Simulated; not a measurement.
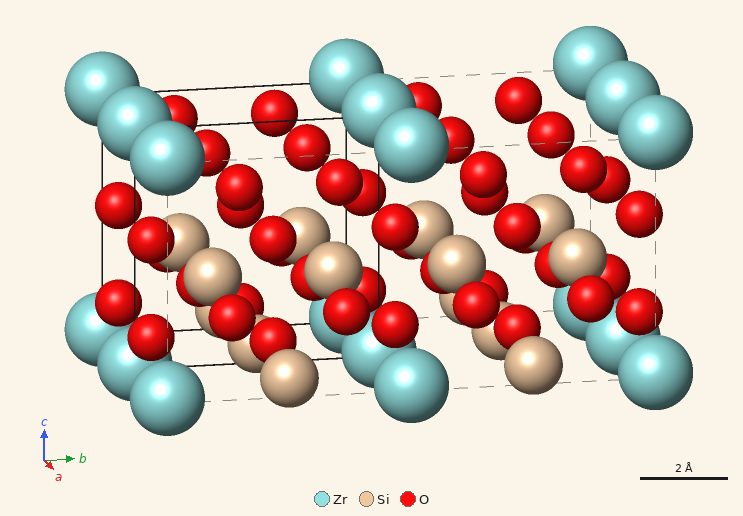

This spheres-only model is shown slightly off an axis. The structure is repeated 2×2×1 times; solid lines mark one simulation cell.

Full input:
```yaml
crystal:
  lattice:
    - [3.4697053212, 0.0, 0.0]
    - [0.0, 5.8136477286, 0.0]
    - [0.0, 0.0, 5.7462840727]
  atoms:
    - { symbol: Zr, position: [0.0, 0.0, 0.0220004624] }
    - { symbol: Si, position: [0.5, 0.2525720133, 0.4418807464] }
    - { symbol: O, position: [0.5, 0.0, 0.6093529988] }
    - { symbol: O, position: [0.5, 0.0, 0.2036123611] }
    - { symbol: O, position: [0.0, 0.2656605487, 0.3430553872] }
    - { symbol: O, position: [0.0, 0.2945889051, 0.8838231679] }
    - { symbol: Si, position: [0.0, 0.5, 0.0788983185] }
    - { symbol: Si, position: [0.5, 0.7474279867, 0.4418807464] }
    - { symbol: O, position: [0.5, 0.5, 0.5856399592] }
    - { symbol: O, position: [0.5, 0.5, 0.1629772969] }
    - { symbol: O, position: [0.0, 0.7343394513, 0.3430553872] }
    - { symbol: O, position: [0.0, 0.7054110949, 0.8838231679] }
kpoints:
  mp_grid: { grid: [6, 4, 4] }
hamiltonian:
  xc: r2scan
scf:
  occupations: { method: fixed }
dielectric: {}
```

Calculation details: unnamed code, DFT, r2SCAN, plane waves, PAW; E_cut = 500 eV, k-mesh 6×4×4, no spin polarisation.

> Does it come out as a metal, or with a gap?

An insulator at this level, with a gap of 4.43 eV, indirect; the smallest direct gap is 4.53 eV.

> Estimate ε∞.

ε∞ averages 3.6.

The cell started as a structure type filled with these elements by a generator (whether the compound takes this form wasn't checked). Earlier steps of the study may have refined or changed the cell and positions. The program was used for an electronic-structure calculation on it.

The run behind this (12 atoms in its input) took 65 s on one NVIDIA H100 GPU, with 2 threads of AMD EPYC 7R13 (Zen 3). The host was shared, so the time is rough. The program was a development build.
